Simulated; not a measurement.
# CsH: infrared lines

CsH in the cubic space group F4̄3m, with a = 6.703 Å. The modes were computed with LDA from force constants that density-functional perturbation theory gave on 2 × 2 × 2 wavevectors (a plane-wave cutoff of 420 eV and 6 × 6 × 6 k-points). Each line is drawn with a width of 8 cm⁻¹, chosen for the plot; the lines are those of transverse modes, and the longitudinal ones of polar modes lie higher.

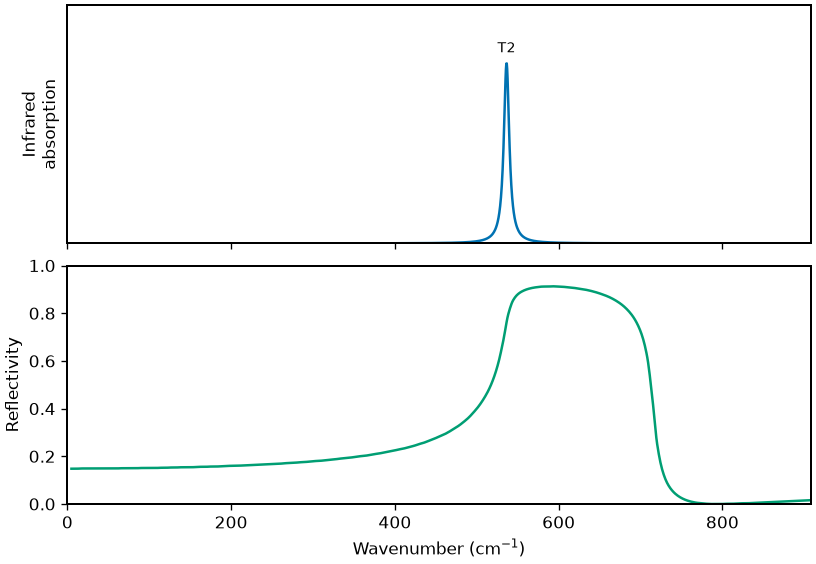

With two atoms in the primitive cell there are 3 optical modes. The two transverse ones lie at 536.4 cm⁻¹; the longitudinal one is lifted by its electric field. The vibrations raise the dielectric constant from 2.86 (electrons alone) to 5.08. By the Lyddane–Sachs–Teller relation the longitudinal partner of the single infrared mode then lies at 715 cm⁻¹. More than 80 % of the light is reflected from about 540 to 690 cm⁻¹: the reststrahlen band. The reflectivity treats each mode as an oscillator whose damping is assumed to be 2 % of its frequency.

The structure was drawn up for calculations; no measured crystal of this kind stands behind it.

Measured cost: 23 s on 4 threads of Arm Neoverse N1, shared host (DFPT phonons, LDA, CsH, 2 atoms, k-mesh 6×6×6, cutoff 420 eV, q-mesh 2×2×2).
